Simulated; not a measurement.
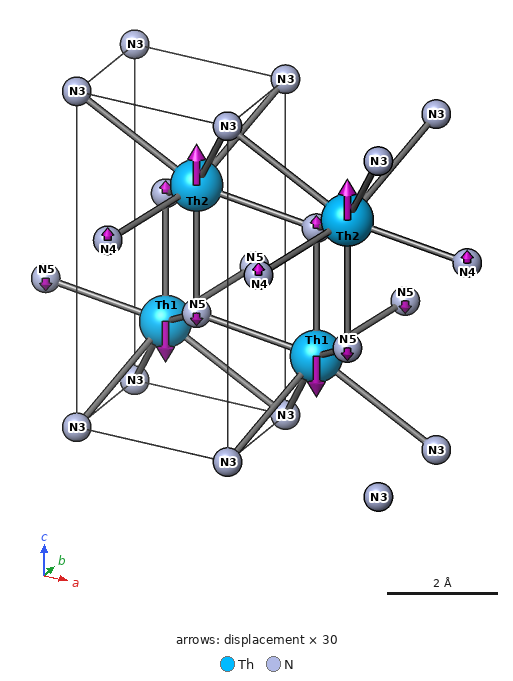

A relaxation of crystalline Th₂N₃ (built on the La2O3 type) (coarse preliminary run). The starting structure is drawn; purple arrows show the displacements (the part carried along by the change of the cell is left out), 30 times their true length.

A ball-and-stick model of the cell of the calculation, repeated 2 × 1 × 1 with one cell outlined, seen slightly off an axis.

Case: volume 16.851 Å^3/atom.

Level of theory: DFT PBEsol, scalar-relativistic, plane waves, PAW.

Input file:
```yaml
crystal:
  lattice:
    - [3.9321597446, -1.0e-10, 0.0]
    - [-1.9660798722, 3.4053502306, 0.0]
    - [0.0, 0.0, 6.2922751355]
  atoms:
    - { symbol: Th, position: [0.3333333333, 0.6666666667, 0.2565223461] }
    - { symbol: Th, position: [0.6666666667, 0.3333333333, 0.7434776539] }
    - { symbol: "N", position: [0.0, 0.0, 0.0] }
    - { symbol: "N", position: [0.3333333333, 0.6666666667, 0.637819988] }
    - { symbol: "N", position: [0.6666666667, 0.3333333333, 0.362180012] }
basis:
  ecutwfc: 420
  ecutrho_ratio: 4
kpoints:
  mp_grid: { grid: [6, 6, 4] }
hamiltonian:
  xc: pbesol
scf:
  occupations: { method: gaussian, width: 0.05 }
output:
  forces: true
  stress: true
  eigenvalues: true
relax:
  f_tol: 0.04
  max_steps: 40
  cell: { stress_tol: 0.4, fix: [volume] }
```

Command:
```bash
dft run input.yaml --threads 8 --pin off --max-ram 12288MiB --backend cpu --events-out ev --progress --plain --runs-dir out
```

> Atoms of which element are displaced furthest, and by how much?

Thorium: up to 0.026 Å, against 0.008 Å for nitrogen.

> What did the optimiser do to the structure, and how much energy did it gain?

After 2 accepted moves (4 points after the start) the energy has fallen by 3.2 meV per atom. The largest force component goes from 0.56 to 0.033 eV/Å. The pressure goes from −7.64 to −8.86 GPa. The line search rejected the trial step at point 1 of the run. At 1 point the geometry stayed and the basis and grid were re-selected for the new cell (energy shift of less than 0.05 meV per atom at most each time). The largest moves relative to the cell, 0.026 Å, are those of Th1 and Th2. Th2 goes along +c. Largest moves by element: Th 0.026 Å, N 0.008 Å. The drawn cell changes at constant volume: a = b 3.932 → 3.945 Å (+0.3 %), c 6.292 → 6.253 Å (−0.6 %). Among the contacts that change: Th1–N4 2.399 → 2.419 Å, Th1–N3 2.786 → 2.771 Å, Th1–N5 2.366 → 2.376 Å. The space group stays P-3m1 (No. 164).

Time and hardware: the PBEsol fixed-volume relaxation behind this (5 atoms in its input) took 3.6 s of wall time on 8 threads (processor not recorded). The program was a development build.
